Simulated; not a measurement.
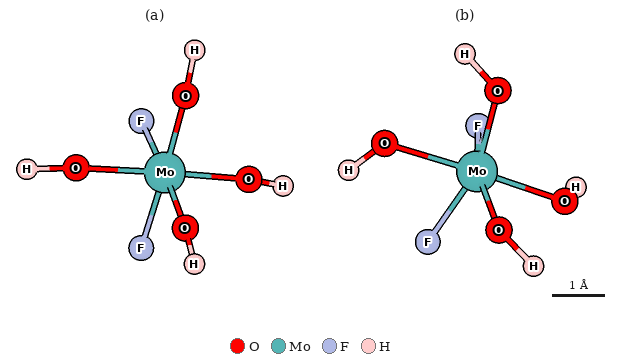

The structure of MoH4O4F2 before (left) and after (right) a relaxation, at one scale.

A ball-and-stick model, seen at a tilt.

The start comes from GFN2-xTB.

Computed with RKS PBE0-D4/def2-TZVP. Set-up: force threshold 0.005 eV/Å; at most 150 steps.

Summarise the run.

The energy falls by 114.0 kJ/mol in 30 accepted moves (31 points after the start). The largest force component goes from 3.2 to 0.0029 eV/Å. The line search rejected the trial step at point 21 of the run, counted from 0. The largest moves after the best rigid fit, 0.77 Å, are those of H atoms. Largest moves by element: H 0.77 Å, F 0.53 Å, O 0.47 Å, Mo 0.12 Å. Near-neighbour distances that change, for instance: Mo–O 1.770 → 1.901 Å, Mo–O 1.757 → 1.840 Å, F–Mo 1.833 → 1.875 Å, H–O 0.957 → 0.963 Å. Bond angles that change, for instance: Mo–O–H 171.2° → 124.2°, Mo–O–H 157.3° → 115.5°, Mo–O–H 156.5° → 115.5°. The run took 3.5 min on 4 threads of Arm Neoverse V2, with other jobs on the host.
